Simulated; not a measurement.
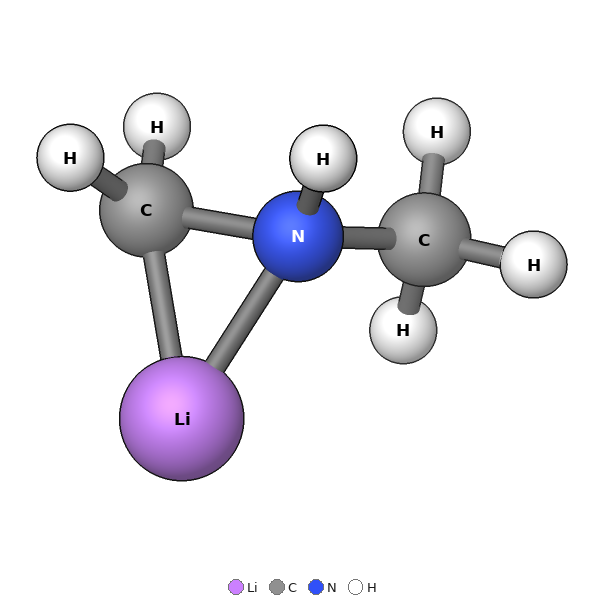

Figure made from data computed with an electronic-structure code.

Ball-and-stick drawing of a structure. Every bond is drawn as one stick, whatever its order.

Which formula does it have?

C₂H₆LiN, 10 atoms: 2 carbon, 6 hydrogen, 1 lithium and 1 nitrogen.

Count the bonded pairs by element.

5 C–H, 2 C–N, 1 C–Li, 1 Li–N, 1 N–H. Sticks follow a distance rule.

Give the symmetry (Schoenflies symbol).

C1.

Time and hardware: a run of the calculation behind this (10 atoms in its input) took 14 s on 2 threads of Arm Neoverse V1. The host was shared, so the time is rough. The program was a development build.
